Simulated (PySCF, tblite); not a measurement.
# C3H8BrGeN: geometry, infrared bands and NMR shifts

Aim: predict the infrared bands and NMR shifts of C3H8BrGeN (`C=CC[NH][GeH2][Br]`).

Programs: tblite 0.8.0 and PySCF 2.14.0, with density-fitted response routines of our own. Each step states its level of theory. These are calculated values for one molecule in the gas phase, unless marked as measured. Atoms count from 0, in the outputs and in this text.

## 1. The starting structure

14 atoms, charge 0, multiplicity 1; geometry from: force field or distance geometry start.

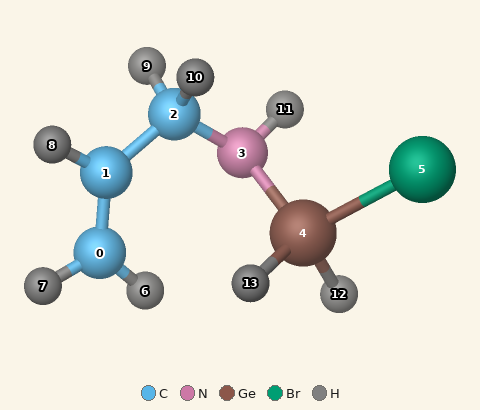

The starting geometry (carbon blue, nitrogen pink, germanium brown, bromine teal, hydrogen grey), atoms numbered.

## 2. Optimising the geometry with GFN2-xTB

The job: settings as JSON, then the geometry in Å.

```
{"job": {"kind": "relax", "xc": "GFN2-xTB", "basis": "xTB"}, "charge": 0, "multiplicity": 1}
C      1.509900    -0.957400    -0.550500
C      1.527300     0.151900     0.142300
C      0.468500     0.703400     0.995100
N     -0.729500    -0.052300     0.984000
Ge    -1.639900    -0.184700    -0.598600
Br    -3.320900     1.437800    -0.635800
H      0.688300    -1.646500    -0.642600
H      2.414800    -1.216000    -1.121700
H      2.475200     0.726700     0.114900
H      0.849600     0.686200     2.057000
H      0.298300     1.788800     0.757200
H     -1.408300     0.237000     1.724600
H     -2.412200    -1.550800    -0.545800
H     -0.721600    -0.124600    -1.862100
```

Run with:

```sh
> OMP_NUM_THREADS=1 python probes_run.py task.json out
```

One launch serves the whole session: the jobs run in the order shown.

The program printed:

```text
step      E/eV     max force
  0    -528.93658    2.177
  1    -529.06522    0.751
  2    -529.09206    0.607
  3    -529.12472    0.541
  4    -529.14534    0.397
  5    -529.15390    0.325
  6    -529.16861    0.256
  7    -529.17580    0.287
  8    -529.18551    0.306
  9    -529.19197    0.234
 10    -529.19666    0.160
 11    -529.19941    0.163
 12    -529.20185    0.191
 13    -529.20454    0.176
 14    -529.20745    0.128
 15    -529.21019    0.113
 16    -529.21259    0.126
 17    -529.21474    0.128
 18    -529.21667    0.133
 19    -529.21825    0.108
 20    -529.21959    0.081
 21    -529.22088    0.080
 22    -529.22209    0.073
 23    -529.22310    0.066
 24    -529.22380    0.065
 25    -529.22430    0.059
 26    -529.22481    0.066
 27    -529.22544    0.073
 28    -529.22608    0.061
 29    -529.22658    0.055
 30    -529.22695    0.056
 31    -529.22731    0.052
 32    -529.22769    0.053
 33    -529.22813    0.054
 34    -529.22863    0.059
 35    -529.22916    0.078
 36    -529.22970    0.085
 37    -529.23036    0.073
 38    -529.23144    0.075
 39    -529.23246    0.087
 40    -529.23399    0.117
 41    -529.23574    0.135
 42    -529.23749    0.112
 43    -529.23915    0.146
 44    -529.24073    0.158
 45    -529.24240    0.134
 46    -529.24319    0.311
 47    -529.24495    0.096
 48    -529.24578    0.060
 49    -529.24664    0.067
 50    -529.24715    0.059
 51    -529.24767    0.069
 52    -529.24813    0.059
 53    -529.24869    0.063
 54    -529.24947    0.055
 55    -529.25039    0.078
 56    -529.25124    0.072
 57    -529.25189    0.155
 58    -529.25233    0.111
 59    -529.25322    0.086
 60    -529.25446    0.191
 61    -529.25620    0.212
 62    -529.25879    0.268
 63    -529.26372    0.246
 64    -529.26250    0.995
 65    -529.27848    0.316
 66    -529.28862    0.383
 67    -529.29763    0.274
 68    -529.30171    0.752
 69    -529.31094    0.284
 70    -529.31759    0.222
 71    -529.32363    0.245
 72    -529.32891    0.215
 73    -529.33718    0.225
 74    -529.34370    0.217
 75    -529.34840    0.169
 76    -529.35100    0.244
 77    -529.35321    0.174
 78    -529.35456    0.132
 79    -529.35592    0.097
 80    -529.35719    0.091
 81    -529.35832    0.152
 82    -529.35915    0.091
 83    -529.35995    0.077
 84    -529.36068    0.073
 85    -529.36149    0.072
 86    -529.36215    0.068
 87    -529.36259    0.055
 88    -529.36288    0.059
 89    -529.36314    0.057
 90    -529.36351    0.053
 91    -529.36415    0.077
 92    -529.36512    0.092
 93    -529.36621    0.087
 94    -529.36702    0.072
 95    -529.36759    0.082
 96    -529.36811    0.085
 97    -529.36877    0.074
 98    -529.36945    0.078
 99    -529.36997    0.050
100    -529.37031    0.053
101    -529.37058    0.045
102    -529.37080    0.035
103    -529.37099    0.027
104    -529.37111    0.028
105    -529.37123    0.026
106    -529.37135    0.026
107    -529.37147    0.026
108    -529.37160    0.034
109    -529.37173    0.025
110    -529.37185    0.023
111    -529.37192    0.016
112    -529.37195    0.013
113    -529.37198    0.012
114    -529.37201    0.015
115    -529.37206    0.018
116    -529.37213    0.024
117    -529.37225    0.033
118    -529.37241    0.037
119    -529.37257    0.031
120    -529.37272    0.032
121    -529.37283    0.031
122    -529.37293    0.027
123    -529.37306    0.028
124    -529.37322    0.022
125    -529.37335    0.024
126    -529.37344    0.027
127    -529.37350    0.025
128    -529.37356    0.020
129    -529.37363    0.019
130    -529.37370    0.017
131    -529.37375    0.016
132    -529.37378    0.016
133    -529.37382    0.015
134    -529.37386    0.014
135    -529.37388    0.008
```

Along the way: (not every step is listed)

| step | energy from step 0 (eV) | largest force (eV/Å) |
| --- | --- | --- |
| 0 | 0.0000 | 2.1775 |
| 1 | -0.1286 | 0.7508 |
| 2 | -0.1555 | 0.6069 |
| 3 | -0.1881 | 0.5406 |
| 4 | -0.2088 | 0.3967 |
| 5 | -0.2173 | 0.3249 |
| 6 | -0.2320 | 0.2559 |
| 7 | -0.2392 | 0.2866 |
| 8 | -0.2489 | 0.3057 |
| 20 | -0.2830 | 0.0808 |
| 32 | -0.2911 | 0.0530 |
| 44 | -0.3041 | 0.1579 |
| 56 | -0.3147 | 0.0721 |
| 68 | -0.3651 | 0.7522 |
| 80 | -0.4206 | 0.0914 |
| 92 | -0.4285 | 0.0921 |
| 104 | -0.4345 | 0.0277 |
| 116 | -0.4355 | 0.0242 |
| 128 | -0.4370 | 0.0202 |
| 130 | -0.4371 | 0.0167 |
| 131 | -0.4372 | 0.0156 |
| 132 | -0.4372 | 0.0164 |
| 133 | -0.4372 | 0.0148 |
| 134 | -0.4373 | 0.0140 |
| 135 | -0.4373 | 0.0082 |

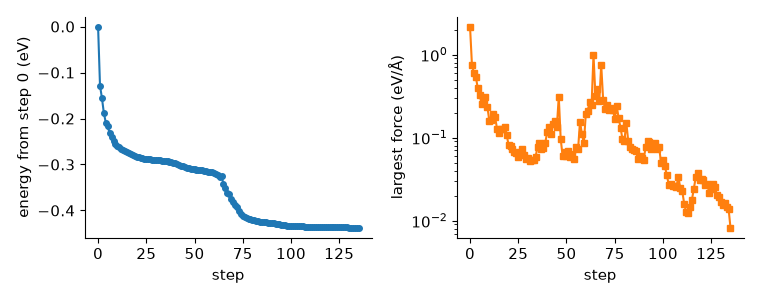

Energy and largest force along the relaxation.

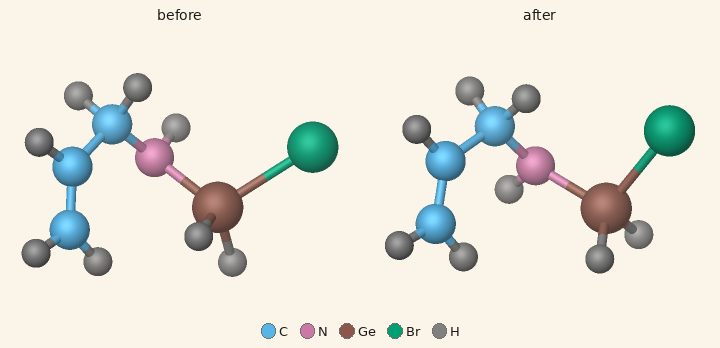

Before and after, at one scale.

Distances of close pairs at the start and the end, largest changes first:

| bond | before (Å) | after (Å) | change (Å) |
| --- | --- | --- | --- |
| Ge4–Br5 | 2.337 | 2.266 | -0.070 |
| Ge4–H12 | 1.570 | 1.507 | -0.063 |
| Ge4–H13 | 1.563 | 1.521 | -0.042 |
| N3–H11 | 1.045 | 1.010 | -0.035 |
| C1–C2 | 1.467 | 1.501 | +0.034 |
| C2–N3 | 1.416 | 1.450 | +0.034 |
| C2–H9 | 1.128 | 1.098 | -0.030 |
| C1–H8 | 1.109 | 1.082 | -0.027 |

The final coordinates are the input of the step that follows.

## 3. Vibrational analysis with GFN2-xTB

The job: settings as JSON, then the geometry in Å.

```
{"job": {"kind": "ir", "xc": "GFN2-xTB", "basis": "xTB"}, "charge": 0, "multiplicity": 1}
C      1.737820    -0.870912    -0.427064
C      1.606873     0.258250     0.242295
C      0.364527     0.737031     0.936300
N     -0.798778    -0.124045     0.847082
Ge    -1.916079    -0.174448    -0.573891
Br    -2.638012     1.960303    -0.813462
H      0.927440    -1.577401    -0.534766
H      2.664497    -1.149101    -0.897957
H      2.441514     0.940314     0.335804
H      0.599263     0.897253     1.997108
H      0.091308     1.715978     0.522821
H     -0.623297    -1.015566     1.288715
H     -3.078005    -1.040208    -0.160667
H     -1.379751    -0.557923    -1.944407
```

The program printed:

```text
mode    cm-1     km/mol
  1      30.3      1.79
  2      76.8      3.55
  3      96.6      2.14
  4     141.4      1.05
  5     269.4      0.98
  6     294.1      3.25
  7     300.5     13.56
  8     441.6    134.70
  9     482.5     29.90
 10     522.5     23.52
 11     556.2      5.87
 12     606.3      6.25
 13     669.2     17.19
 14     686.3    473.12
 15     794.9    232.53
 16     889.4     13.66
 17     923.3      1.01
 18     959.7      8.26
 19    1014.2     27.15
 20    1017.3     17.61
 21    1139.1     57.07
 22    1166.6     21.83
 23    1276.6      3.28
 24    1299.5      4.79
 25    1348.5     17.68
 26    1414.1      0.55
 27    1456.3      2.48
 28    1717.9     11.21
 29    1809.7    261.46
 30    1939.7    349.80
 31    2890.6     42.84
 32    2918.1     34.13
 33    3058.6      5.06
 34    3067.0     67.44
 35    3126.4     38.92
 36    3412.0      2.71
```

The strongest bands and the atoms that carry them (share of the mass-weighted mode):

| cm⁻¹ | km/mol | atoms |
| --- | --- | --- |
| 442 | 134.7 | H13 36 %, H12 25 %, H11 14 % |
| 686 | 473.1 | H13 53 %, H12 39 % |
| 795 | 232.5 | H12 55 %, H13 43 % |
| 1139 | 57.1 | C2 32 %, N3 31 %, H10 13 % |
| 1810 | 261.5 | H13 96 % |
| 1940 | 349.8 | H12 95 % |
| 2891 | 42.8 | H9 76 %, H10 16 % |
| 3067 | 67.4 | H6 73 %, H8 17 % |

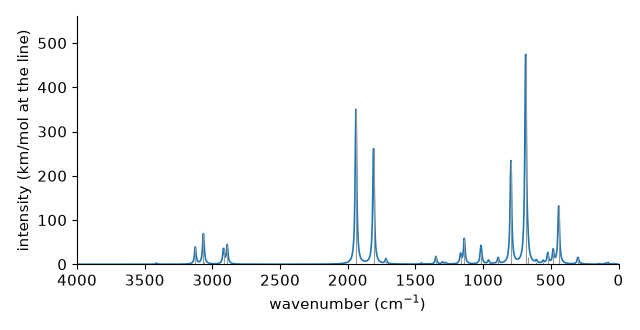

The infrared spectrum from these modes, unscaled. Lines are broadened to a width of 14 cm⁻¹ (Lorentzian).

## 4. Nuclear shieldings: PBE0/pcSseg-1

Settings changed since step 3:

```diff
@@ -1,2 +1,2 @@
-{"job": {"kind": "ir", "xc": "GFN2-xTB", "basis": "xTB"}, "charge": 0, "multiplicity": 1}
+{"job": {"kind": "nmr", "xc": "PBE0", "basis": "pcSseg-1"}, "charge": 0, "multiplicity": 1}
 C      1.737820    -0.870912    -0.427064
```

With the program's defaults for keys left out, this is: GIAO PBE0/pcSseg-1 NMR shielding, non-relativistic, gas phase.

The program printed:

```text
coarse grid: 55184 points
cycle   1  E = -4823.6818625017  dE = -1.262e+00  |g| = 1.156e+00  |ddm| = 3.548e+00
cycle   2  E = -4823.6370636921  dE =  4.480e-02  |g| = 1.081e+00  |ddm| = 1.148e+00
cycle   3  E = -4823.7663046850  dE = -1.292e-01  |g| = 2.366e-01  |ddm| = 8.046e-01
cycle   4  E = -4823.7747527198  dE = -8.448e-03  |g| = 7.358e-02  |ddm| = 2.113e-01
cycle   5  E = -4823.7757323996  dE = -9.797e-04  |g| = 1.708e-02  |ddm| = 7.132e-02
cycle   6  E = -4823.7757798806  dE = -4.748e-05  |g| = 2.641e-03  |ddm| = 1.469e-02
cycle   7  E = -4823.7757808650  dE = -9.844e-07  |g| = 9.210e-04  |ddm| = 3.637e-03
final grid: 113704 points
cycle   8  E = -4823.7758479839  dE =  1.132e-07  |g| = 1.299e-03  |ddm| = 2.762e-03
cycle   9  E = -4823.7758475268  dE =  4.572e-07  |g| = 1.927e-03  |ddm| = 2.853e-03
cycle  10  E = -4823.7758483656  dE = -8.388e-07  |g| = 2.021e-04  |ddm| = 1.644e-03
cycle  11  E = -4823.7758483760  dE = -1.037e-08  |g| = 2.285e-05  |ddm| = 1.971e-04
cycle  12  E = -4823.7758483761  dE = -8.913e-11  |g| = 5.734e-06  |ddm| = 2.054e-05
converged SCF energy = -4823.7758483761

GIAO shielding tensors (ppm)
atom      isotropic    diamagn.    paramagn.     s11        s22        s33       span
  0 C       70.684     255.717    -185.033    -43.570     76.026    179.597    223.166
  1 C       38.954     257.859    -218.904    -82.621     46.754    152.729    235.349
  2 C      138.844     243.193    -104.349    119.608    136.933    159.991     40.383
  3 N      233.992     326.526     -92.534    199.982    221.966    280.026     80.043
  4 Ge    1335.109    2754.830   -1419.721   1201.553   1343.487   1460.288    258.735
  5 Br    2768.542    3124.329    -355.788   2473.396   2885.242   2946.987    473.592
  6 H       26.280      33.487      -7.206     22.654     24.898     31.290      8.636
  7 H       26.198      29.168      -2.970     23.925     25.229     29.439      5.514
  8 H       25.456      30.629      -5.173     23.811     25.029     27.528      3.717
  9 H       27.980      28.747      -0.766     21.978     26.700     35.264     13.286
 10 H       27.699      30.106      -2.407     21.071     30.552     31.473     10.402
 11 H       31.242      34.398      -3.156     22.489     27.877     43.359     20.870
 12 H       26.202      27.572      -1.370     18.910     21.076     38.621     19.711
 13 H       25.374      28.125      -2.751     17.439     21.400     37.283     19.843
```

It took 72 s on 1 thread of Arm Neoverse N1, shared host; peak memory 0.79 GiB.

Shifts follow as δ = σ(reference) − σ, with reference shieldings (ppm) from runs at the same level and on the same kind of geometry: 1H TMS 31.72, 13C TMS 186.9, 15N NH3 267.7, 73Ge GeMe4 1331, 79Br HBr 2622. The references are single molecules in the gas phase, so shifts against H2O, NH3, PH3, H3PO4 or CFCl3 are not on the usual liquid scales and can be off by tens of ppm. Atoms listed in one row are averaged.

| atoms | environment | σ (ppm) | δ (ppm) |
| --- | --- | --- | --- |
| C1 | alkene CH | 39.0 | 148.0 |
| C0 | terminal =CH2 carbon | 70.7 | 116.2 |
| C2 | allylic sp3 CH2 bonded to N | 138.8 | 48.1 |
| H8 | hydrogen on an alkene CH | 25.46 | 6.26 |
| H12, H13 | hydrogen on a germanium bonded to Br, N | 25.79 | 5.93 |
| H7 | hydrogen on a terminal =CH2 carbon | 26.20 | 5.52 |
| H6 | hydrogen on a terminal =CH2 carbon | 26.28 | 5.44 |
| H9, H10 | hydrogen on an allylic sp3 CH2 bonded to N | 27.84 | 3.88 |
| H11 | hydrogen on a nitrogen bonded to C, Ge | 31.24 | 0.48 |
| N3 | nitrogen bonded to C, Ge, H | 234.0 | 33.7 |
| Ge4 | germanium bonded to Br, N, 2 H | 1335 | -4 |
| Br5 | bromine bonded to Ge | 2769 | -146 |

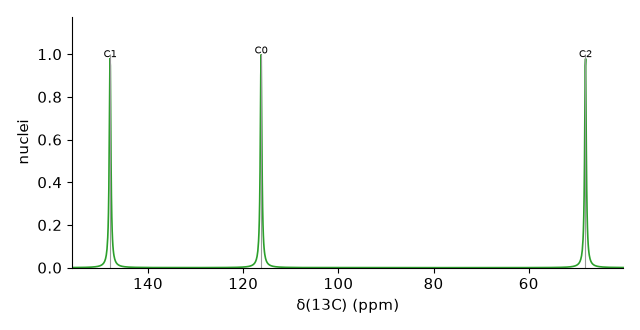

13C lines at the computed shifts, without couplings. Lines are broadened to a width of 0.40 ppm (Lorentzian).

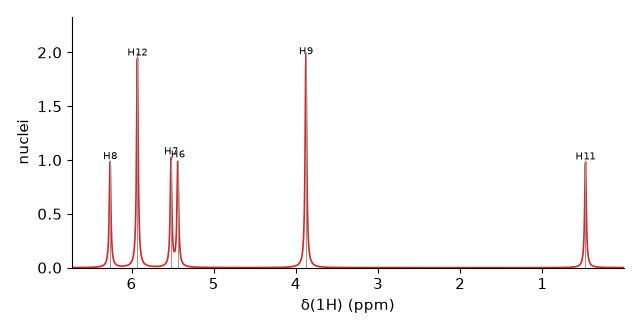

1H lines at the computed shifts, without couplings. Lines are broadened to a width of 0.02 ppm (Lorentzian).

The run also stored atomic charges by several schemes (e):

| atoms | Mulliken | IAO | Hirshfeld | ESP fit |
| --- | --- | --- | --- | --- |
| C0 | -0.16 | -0.33 | -0.12 | -0.61 |
| C1 | -0.27 | -0.15 | -0.05 | 0.10 |
| C2 | 0.05 | -0.15 | -0.03 | -0.10 |
| N3 | -0.74 | -0.63 | -0.24 | -0.60 |
| Ge4 | 0.69 | 0.74 | 0.37 | 0.15 |
| Br5 | -0.37 | -0.27 | -0.14 | -0.13 |

Hirshfeld charges:

C0 -0.12; C1 -0.05; C2 -0.03; N3 -0.24; Ge4 0.37; Br5 -0.14; H6 0.03; H7 0.05; H8 0.05; H9 0.05; H10 0.04; H11 0.11; H12 -0.06; H13 -0.07

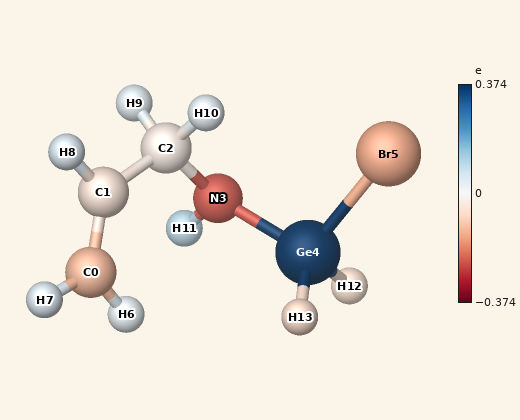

Hirshfeld charges, as colours on the atoms.

Mayer bond orders: C0–C1 1.99, C1–C2 1.02, C2–N3 0.98, N3–Ge4 0.93, Ge4–Br5 0.92.

The fields below are evaluated on a grid from the run's orbitals.

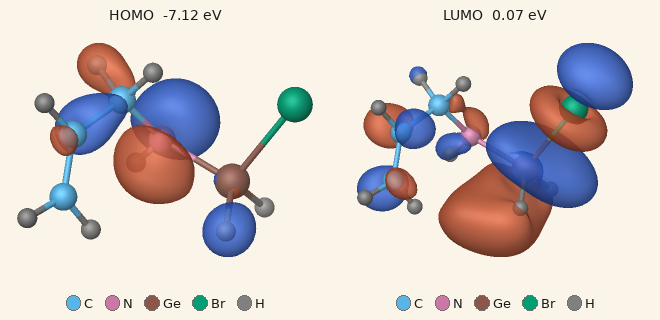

PBE0/pcSseg-1 orbitals near the gap, drawn at the value that encloses 70 % of each; the two colours are the two signs.

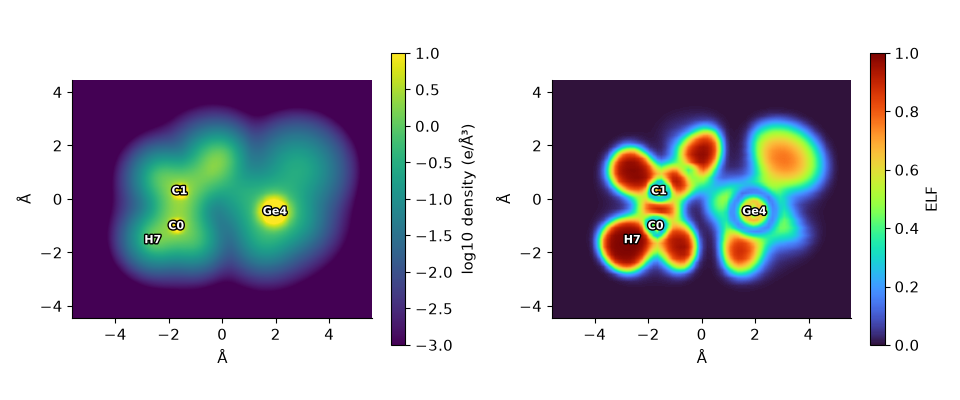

Density (left) and ELF (right) in a plane through or near 4 of the atoms.

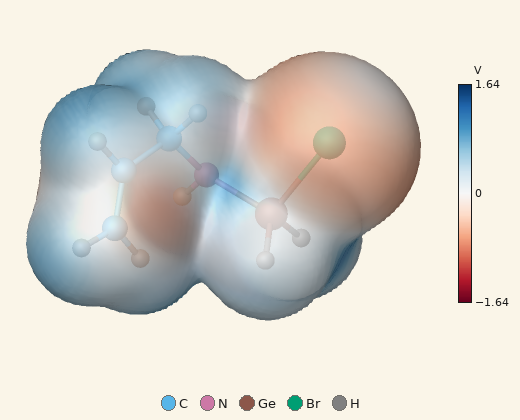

The potential that a unit positive charge feels on the 0.002 e/bohr³ surface, from -0.95 V near N3 to 1.64 V near H11.

## 5. What came out

```
                                                              quantity                                   value
                             strongest single infrared mode (GFN2-xTB)                    686 cm⁻¹, 473 km/mol
                                          zero-point energy (GFN2-xTB)                           62.6 kcal/mol
                                13C shifts against TMS (PBE0/pcSseg-1)                  148.0, 116.2, 48.1 ppm
1H shifts against TMS (PBE0/pcSseg-1, means over atoms taken as alike)  6.26, 5.93, 5.52, 5.44, 3.88, 0.48 ppm
                                15N shifts against NH3 (PBE0/pcSseg-1)                                33.7 ppm
                             73Ge shifts against GeMe4 (PBE0/pcSseg-1)                                  -4 ppm
                               79Br shifts against HBr (PBE0/pcSseg-1)                                -146 ppm
                                 surface potential, least and greatest                      -0.95 V and 1.64 V
```

What this shows: The optimisation took 135 steps and gained 0.437 eV; among the close pairs (by a distance rule), Ge4–Br5 changed most, from 2.337 to 2.266 Å. No mode is imaginary among the 36: a minimum at this level. The strongest single mode, at 686 cm⁻¹, moves mainly H13 and H12. GFN2-xTB is a fitted tight-binding method: band positions and strengths are rough. Its intensities can rank the bands wrongly. The most deshielded carbon is C1 (alkene CH), at 148.0 ppm: an sp2 carbon of a C=C bond. H8 (hydrogen on an alkene CH) lies farthest downfield among hydrogen, at 6.26 ppm; a vinylic proton, deshielded by the sp2 carbon and the C=C anisotropy. At PBE0/pcSseg-1: The widest tensor belongs to Br5: span 474 ppm, with a paramagnetic part of -356 ppm. Spin-orbit coupling is left out, which matters for shieldings and couplings at and beside the heavy atoms.
